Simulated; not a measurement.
# HF: single-point calculation

HF, multiplicity 3, computed with BLYP/cc-pVTZ, UKS.

The geometry is that of the parent species in another charge or spin state. The geometry comes from this level: PBE0-D4/def2-TZVP.

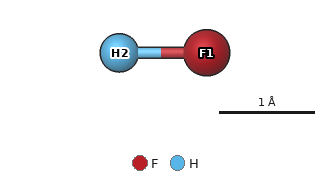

*The structure (ball-and-stick view, seen on its broad side; atoms are numbered from 1 in the order of the input).*

Input file:
```yaml
crystal:
  periodic: [false, false, false]
  atoms:
    - {symbol: F, position_ang: [-0.390000, 0.144600, -0.196400]}
    - {symbol: H, position_ang: [0.390000, -0.144600, 0.196400]}
basis:
  gaussian:
    orbitals: cc-pVTZ
magnetization:
  spin_polarized: true
  initial_magnetization: 2
hamiltonian:
  xc: {name: BLYP}
accuracy: high
output:
  orbitals: {seedname: orbitals}
```

Launch command:
```bash
dft run in.yaml --threads 1 --pin off --max-ram 3480MiB --events-out events.jsonl --progress --plain --runs-dir runs
```

The program's output:
```
Functional definition: BLYP
  name "BLYP"
  parameter beta = 0.0042
  parameter a = 0.04918
  parameter b = 0.132
  parameter c = 0.2533
  parameter d = 0.349
  exchange = b88_x(beta = beta)
  correlation = lyp_c(a = a, b = b, c = c, d = d)
585 factors; integrals over basis functions are off by at most 3.6e-9 eV
mean field evaluation 1: about -2723.5001 eV, gradient 8.7e0 eV
mean field evaluation 2: about -2723.6693 eV, gradient 5.9e0 eV
mean field evaluation 4: about -2723.7649 eV, gradient 4.1e-1 eV
mean field evaluation 8: about -2723.7521 eV, gradient 7.3e-3 eV
mean field evaluation 16: about -2723.7520 eV, gradient 1.1e-7 eV
mean field -2723.75204998 eV, -100.0960416114 hartree, gradient 1.9e-8 eV, S^2 2.001129; 1 other end points of the search recorded, 0 dependent functions left out
reference -2723.75208872 eV, -100.0960430349 hartree; 6, 4 occupied and 38, 40 virtual orbitals, 585 factors
Total energy: -2723.75208872 eV, -100.0960430349 hartree
```

Results in brief:

```tsv
quantity	value
outcome	converged
total energy	−100.096043 hartree
basis functions	44
⟨S²⟩	2.001
SCF solution under orbital rotations	stable
HOMO (either spin)	−1.83 eV
LUMO (either spin)	−13.40 eV
hardware	1 thread of Arm Neoverse V1, 24 GiB of memory available, shared host
wall time	1.2 s
peak memory	0.089 GiB
```
